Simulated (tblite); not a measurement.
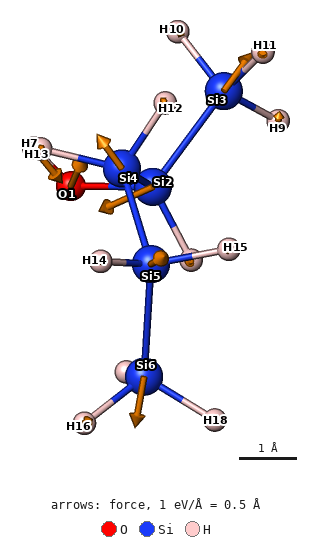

Starting geometry of Si₅H₁₂O with the computed forces as orange arrows. Style: ball-and-stick. Shown from a free direction.

Method: tblite, GFN2-xTB geometry optimisation, gas phase. 

Is this structure relaxed? If not, where do the atoms go?

Answer. It isn't relaxed: the largest force vector, on a Si atom, is 2.66 eV/Å. The final displacements have little in common with the starting forces (cosine between the two patterns 0.09). An H atom moves most after the best rigid fit: 2.09 Å. Largest moves by element: H 2.09 Å, O 1.83 Å, Si 0.96 Å. Near-neighbour distances that change, for instance: Si–Si 2.207 → 2.320 Å, O–Si 1.734 → 1.644 Å, H–O 0.998 → 0.952 Å, H–Si 1.491 → 1.466 Å. Among the angles between lasting bonds that change: O–Si–H 110.2° → 97.0°, Si–O–H 111.2° → 122.7°, Si–Si–Si 108.4° → 119.0°. Among other motions, groups turn about Si–Si by about 65°, Si–Si by about 50°, Si–Si by about 35°. The energy falls by 18.5 kcal/mol in 198 geometry steps. Cost: 3.8 s on 1 thread of Arm Neoverse N1, on a shared host.
